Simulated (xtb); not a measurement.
# Calculation of the molecule and its ions, with input and output: CH4BFGe

CH4BFGe, computed with GFN2-xTB, GBSA solvent methanol (xtb 6.7.1).

The geometry was optimised with GFN2-xTB.

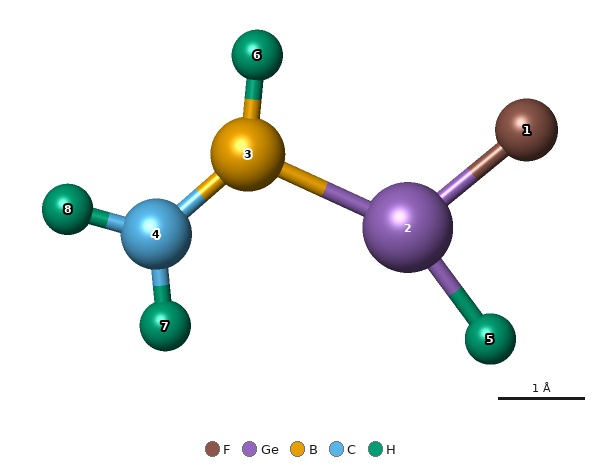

The structure as given in the input (ball-and-stick view, seen on its broad side; atoms are numbered from 1 in the order of the input). Sticks mark near contacts. Bond lengths as drawn: B–C 1.42 Å, B–Ge 2.07 Å, B–H 1.17 Å, C–H 1.08 Å, F–Ge 1.80 Å and Ge–H 1.64 Å.

## Input (geo.gen)
```
8 C
 F Ge B C H
   1  1     -2.45095000      1.47027000      0.56062000
   2  2     -1.15938000      0.65566000     -0.39402000
   3  3      0.41418000     -0.13237000      0.69646000
   4  4      1.37533000     -0.82586000     -0.09412000
   5  5     -1.93604000      0.91530000     -1.81100000
   6  5      0.26482000      0.11104000      1.82863000
   7  5      1.33641000     -0.94599000     -1.16863000
   8  5      2.24782000     -1.30505000      0.32636000
```

Hardware: 1 thread of Arm Neoverse V2, 24 GiB of memory available, shared host.

Launch command:
```bash
xtb geo.gen --gbsa methanol --gfn2 --json --dipole -c 0 --vea | tee geo.out
```

## The program's output
```
* xtb version 6.7.1
   ID    Z sym.   atoms
    1    9 F      1
    2   32 Ge     2
    3    5 B      3
    4    6 C      4
    5    1 H      5-8

           -------------------------------------------------
          |                Calculation Setup                |
           -------------------------------------------------

          program call               : xtb geo.gen --gbsa methanol --gfn2 --json --dipole -c 0 --vea
          coordinate file            : geo.gen
          omp threads                :                     1

           -------------------------------------------------
          |                 G F N 2 - x T B                 |
           -------------------------------------------------

      * Hamiltonian:
        H0-scaling (s, p, d)           1.850000    2.230000    2.230000
        zeta-weighting                 0.500000
      * Dispersion:
        s8                             2.700000
        a1                             0.520000
        a2                             5.000000
        s9                             5.000000
      * Repulsion:
        kExp                           1.500000    1.000000
        rExp                           1.000000
      * Coulomb:
        alpha                          2.000000
        third order                    shell-resolved
        anisotropic                    true
        a3                             3.000000
        a5                             4.000000
        cn-shift                       1.200000
        cn-exp                         4.000000
        max-rad                        5.000000

      * Solvation model:               GBSA
        Solvent                        methanol
        Parameter file                 internal GFN2-xTB/GBSA
        Dielectric constant                3.2700E+01
        Reference state                gsolv [1 M gas/solution]
        Free energy shift                  3.3569E-03 Eh       2.1065E+00 kcal/mol
        Temperature                        2.9815E+02 K
        Density                            7.9200E-01 kg/L
        Solvent mass                       3.2040E+01 g/mol
        Interaction kernel             Still
        Born radius scaling (c1)           1.6087E+00
        Born radii integrator          GBOBC
        Born offset                        5.6550E-04 a0       1.0686E-03 AA
        H-bond correction              true
        Ion screening                  false
        Surface tension                    1.0000E-05 Eh       1.5569E+01 dyn/cm
        Grid points                               230 per atom

          ...................................................
          :                      SETUP                      :
          :.................................................:
          :  # basis functions                  26          :
          :  # atomic orbitals                  25          :
          :  # shells                           13          :
          :  # electrons                        22          :
          :  max. iterations                   250          :
          :  Hamiltonian                  GFN2-xTB          :
          :  restarted?                      false          :
          :  GBSA solvation                   true          :
          :  PC potential                    false          :
          :  electronic temp.          300.0000000     K    :
          :  accuracy                    1.0000000          :
          :  -> integral cutoff          0.2500000E+02      :
          :  -> integral neglect         0.1000000E-07      :
          :  -> SCF convergence          0.1000000E-05 Eh   :
          :  -> wf. convergence          0.1000000E-03 e    :
          :  Broyden damping             0.4000000          :
          :  net charge                          0          :
          :  unpaired electrons                  0          :
          ...................................................

 iter      E             dE          RMSdq      gap      omega  full diag
   1    -11.0319516 -0.110320E+02  0.148E+01    1.22       0.0  T
   2    -10.3194822  0.712469E+00  0.158E+01    1.49       1.0  T
   3    -12.0780153 -0.175853E+01  0.117E+01    2.95       1.0  T
   4    -12.1159794 -0.379641E-01  0.111E+01    2.58       1.0  T
   5    -11.9323660  0.183613E+00  0.103E+01    2.01       1.0  T
   6    -12.0735554 -0.141189E+00  0.317E+00    1.42       1.0  T
   7    -12.1557737 -0.822183E-01  0.170E+00    2.27       1.0  T
   8    -12.1581413 -0.236763E-02  0.138E+00    2.26       1.0  T
   9    -12.1610509 -0.290959E-02  0.499E-01    2.21       1.0  T
  10    -12.1620366 -0.985672E-03  0.149E-01    2.27       1.0  T
  11    -12.1620064  0.301764E-04  0.125E-01    2.25       1.0  T
  12    -12.1620396 -0.332291E-04  0.515E-02    2.27       1.0  T
  13    -12.1620403 -0.674562E-06  0.312E-02    2.28       1.1  T
  14    -12.1620422 -0.188177E-05  0.852E-03    2.27       4.2  T
  15    -12.1620424 -0.165370E-06  0.352E-03    2.27      10.1  T
  16    -12.1620424 -0.271390E-07  0.951E-04    2.27      37.2  T
  17    -12.1620424 -0.232517E-08  0.325E-04    2.27     108.9  T

   *** convergence criteria satisfied after 17 iterations ***

         #    Occupation            Energy/Eh            Energy/eV
      -------------------------------------------------------------
         1        2.0000           -0.7983912             -21.7253
       ...           ...                  ...                  ...
         5        2.0000           -0.4988269             -13.5738
         6        2.0000           -0.4968791             -13.5208
         7        2.0000           -0.4781216             -13.0103
         8        2.0000           -0.4570425             -12.4368
         9        2.0000           -0.4273070             -11.6276
        10        2.0000           -0.4109126             -11.1815
        11        2.0000           -0.3662368              -9.9658 (HOMO)
        12                         -0.2826513              -7.6913 (LUMO)
        13                         -0.2185600              -5.9473
        14                         -0.1705318              -4.6404
        15                         -0.1571805              -4.2771
        16                         -0.0149247              -0.4061
       ...                                ...                  ...
        25                          1.1463476              31.1937
      -------------------------------------------------------------
                  HL-Gap            0.0835855 Eh            2.2745 eV
             Fermi-level           -0.3244440 Eh           -8.8286 eV

 SCC (total)                   0 d,  0 h,  0 min,  0.004 sec
 SCC setup                      ...        0 min,  0.000 sec (  4.234%)
 Dispersion                     ...        0 min,  0.000 sec (  0.749%)
 classical contributions        ...        0 min,  0.000 sec (  0.152%)
 integral evaluation            ...        0 min,  0.000 sec ( 11.226%)
 iterations                     ...        0 min,  0.002 sec ( 64.474%)
 molecular gradient             ...        0 min,  0.001 sec ( 17.829%)
 printout                       ...        0 min,  0.000 sec (  1.046%)

         :::::::::::::::::::::::::::::::::::::::::::::::::::::
         ::                     SUMMARY                     ::
         :::::::::::::::::::::::::::::::::::::::::::::::::::::
         :: total energy             -12.072335025947 Eh    ::
         :: w/o Gsasa/hb/shift       -12.068232300354 Eh    ::
         :: gradient norm              0.007178798116 Eh/a0 ::
         :: HOMO-LUMO gap              2.274477658774 eV    ::
         ::.................................................::
         :: SCC energy               -12.162041313967 Eh    ::
         :: -> isotropic ES            0.020536277017 Eh    ::
         :: -> anisotropic ES          0.003121706613 Eh    ::
         :: -> anisotropic XC          0.001906043596 Eh    ::
         :: -> dispersion             -0.003629008380 Eh    ::
         :: -> Gsolv                  -0.007170336484 Eh    ::
         ::    -> Gelec               -0.003067610891 Eh    ::
         ::    -> Gsasa               -0.007219202027 Eh    ::
         ::    -> Ghb                 -0.000240453089 Eh    ::
         ::    -> Gshift               0.003356929523 Eh    ::
         :: repulsion energy           0.089706288020 Eh    ::
         :: add. restraining           0.000000000000 Eh    ::
         :: total charge               0.000000000000 e     ::
         :::::::::::::::::::::::::::::::::::::::::::::::::::::

           -------------------------------------------------
          |        vertical delta SCC EA calculation        |
           -------------------------------------------------

 iter      E             dE          RMSdq      gap      omega  full diag
   1    -12.3267740 -0.123268E+02  0.879E+00    1.74       0.0  T
   2    -12.3345572 -0.778324E-02  0.919E+00    1.22       1.0  T
   3    -12.4019413 -0.673841E-01  0.767E+00    1.47       1.0  T
   4    -12.2644230  0.137518E+00  0.505E+00    1.03       1.0  T
   5    -12.3935630 -0.129140E+00  0.190E+00    1.63       1.0  T
   6    -12.4018526 -0.828966E-02  0.122E+00    1.46       1.0  T
   7    -12.4051423 -0.328968E-02  0.185E-01    1.57       1.0  T
   8    -12.4052224 -0.801015E-04  0.475E-02    1.58       1.0  T
   9    -12.4052249 -0.250012E-05  0.275E-02    1.58       1.3  T
  10    -12.4052250 -0.139312E-06  0.121E-02    1.58       2.9  T
  11    -12.4052251 -0.896777E-07  0.288E-03    1.58      12.3  T
  12    -12.4052251 -0.767825E-08  0.177E-03    1.58      19.9  T
  13    -12.4052252 -0.980751E-08  0.292E-04    1.58     121.0  T
  14    -12.4052252 -0.907736E-10  0.169E-04    1.58     209.6  T
     SCC iter.                  ...        0 min,  0.002 sec
     gradient                   ...        0 min,  0.001 sec
------------------------------------------------------------------------
empirical EA shift (eV):    4.8455
delta SCC EA (eV):    1.7718
------------------------------------------------------------------------
           -------------------------------------------------
          |                Property Printout                |
           -------------------------------------------------

    * Orbital Energies and Occupations

         #    Occupation            Energy/Eh            Energy/eV
      -------------------------------------------------------------
         1        2.0000           -0.7286132             -19.8266
         2        2.0000           -0.5336467             -14.5213
         3        2.0000           -0.5051297             -13.7453
         4        2.0000           -0.4419628             -12.0264
         5        2.0000           -0.4365762             -11.8798
         6        2.0000           -0.4361678             -11.8687
         7        2.0000           -0.4276199             -11.6361
         8        2.0000           -0.4118927             -11.2082
         9        2.0000           -0.3788450             -10.3089
        10        2.0000           -0.3546952              -9.6517
        11        2.0000           -0.2997655              -8.1570
        12        1.0000           -0.2037038              -5.5431 (HOMO)
        13                         -0.1456984              -3.9647 (LUMO)
        14                         -0.0980584              -2.6683
        15                         -0.0668465              -1.8190
        16                          0.0924742               2.5163
        17                          0.1143424               3.1114
        18                          0.1539448               4.1891
        19                          0.1953420               5.3155
        20                          0.2712367               7.3807
        21                          0.3940584              10.7229
        22                          0.4579066              12.4603
        23                          0.6217484              16.9186
       ...                                ...                  ...
        25                          1.2459235              33.9033
      -------------------------------------------------------------
                  HL-Gap            0.0580054 Eh            1.5784 eV
             Fermi-level           -0.2132179 Eh           -5.8020 eV

     #   Z          covCN         q      C6AA      α(0)
     1   9          0.712    -0.445    14.113     4.436
     2  32          2.536     0.141   220.704    29.133
     3   5          2.784     0.156    18.945     7.277
     4   6          2.772    -0.259    35.026     9.693
     5   1          0.872    -0.263    17.084     6.472
     6   1          0.940    -0.199    10.691     5.112
     7   1          0.925    -0.068     4.571     3.343
     8   1          0.926    -0.063     4.424     3.289

 Mol. C6AA /au·bohr⁶  :       1611.800111
 Mol. C8AA /au·bohr⁸  :      65429.636998
 Mol. α(0) /au        :         68.755441

Wiberg/Mayer (AO) data.
largest (>0.10) Wiberg bond orders for each atom

 ---------------------------------------------------------------------------
     #   Z sym  total        # sym  WBO       # sym  WBO       # sym  WBO
 ---------------------------------------------------------------------------
     1   9      0.969 --     2      0.907
     2  32      2.439 --     1      0.907     5      0.777     3      0.606
                             4      0.130
     3   5      3.492 --     4      1.768     6      0.939     2      0.606
                             5      0.124
     4   6      3.856 --     3      1.768     7      0.974     8      0.973
                             2      0.130
     5   1      0.931 --     2      0.777     3      0.124
     6   1      0.961 --     3      0.939
     7   1      0.995 --     4      0.974
     8   1      0.994 --     4      0.973
 ---------------------------------------------------------------------------

Topologies differ in total number of bonds
Writing topology from bond orders to xtbtopo.mol

molecular dipole:
                 x           y           z       tot (Debye)
 q only:        1.624      -0.916      -0.001
   full:        1.568      -0.923      -0.018       4.624
molecular quadrupole (traceless):
                xx          xy          yy          xz          yz          zz
 q only:      -10.060      13.460       5.577      -1.085      -0.489       4.483
  q+dip:      -10.568      13.013       4.656      -1.863       0.440       5.912
   full:      -10.411      13.033       4.733      -1.514       0.172       5.678

           -------------------------------------------------
          | TOTAL ENERGY              -12.315517796961 Eh   |
          | GRADIENT NORM               0.046684104774 Eh/α |
          | HOMO-LUMO GAP               1.578406315972 eV   |
           -------------------------------------------------

------------------------------------------------------------------------
------------------------------------------------------------------------
 total:
 *  cpu-time:     0 d,  0 h,  0 min,  0.012 sec
 * ratio c/w:     1.000 speedup
 SCF:
 *  cpu-time:     0 d,  0 h,  0 min,  0.006 sec
 * ratio c/w:     1.000 speedup
```

## Standard error
```
normal termination of xtb
```

## Results in brief

| quantity | value |
| --- | --- |
| outcome | converged |
| electrons treated | 22 |
| total energy | −12.072335 hartree |
| dispersion energy | −0.003629 hartree |
| solvation energy | −0.007170 hartree |
| basis functions | 26 |
| peak memory | 0.073 GiB |
